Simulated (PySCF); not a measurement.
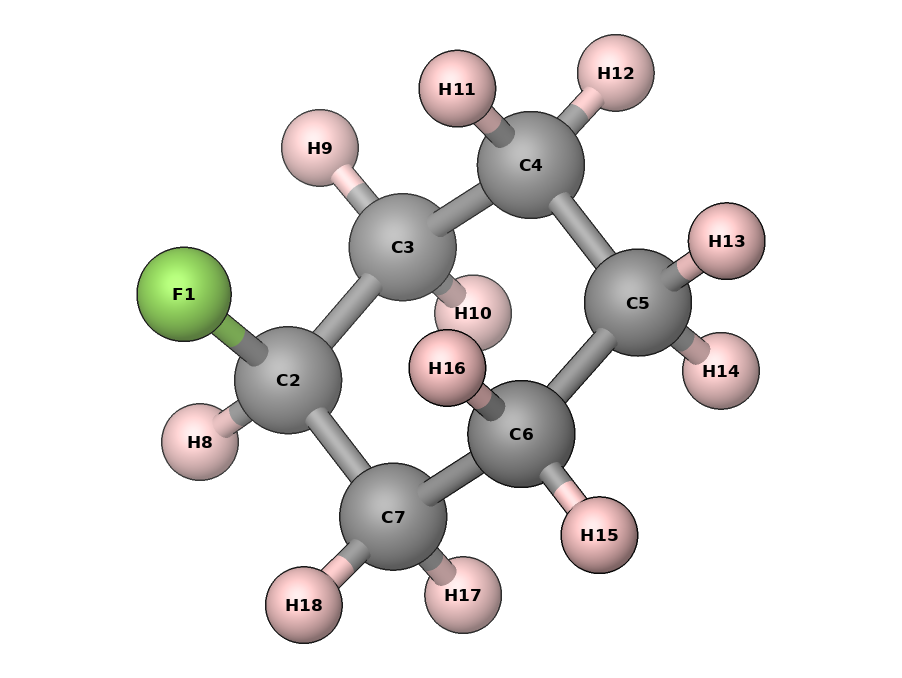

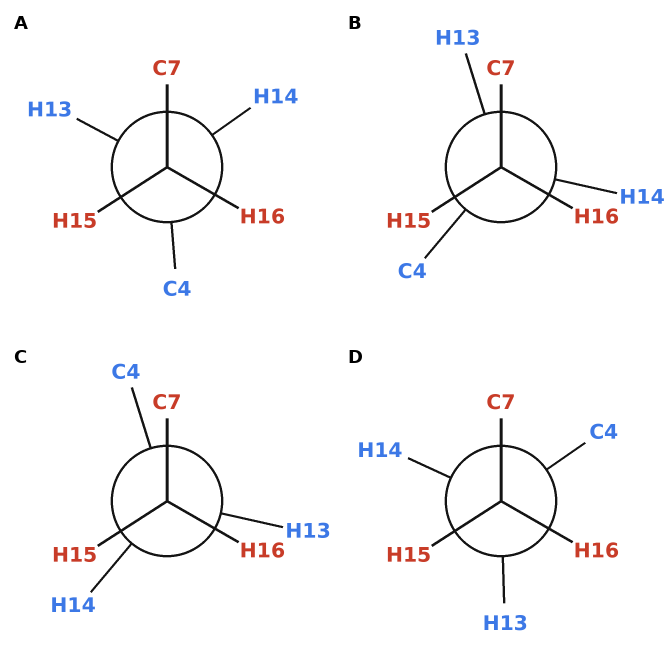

Distant atoms are faded towards the background colour. Bonds that would overlap in a projection are set slightly apart. The geometry was computed by an optimisation with PBE0-D3(BJ)/def2-SVP. No frequency run is at hand to confirm it as a minimum.

**Which Newman projection shows the view along C6–C5, with C6 in front?**

D. The torsion angle C7–C6–C5–C4 is 55°, synclinal (gauche).

The PBE0-D3(BJ)/def2-SVP geometry optimisation behind this (18 atoms in its input) needed 38 s of wall time on one thread (processor not recorded).
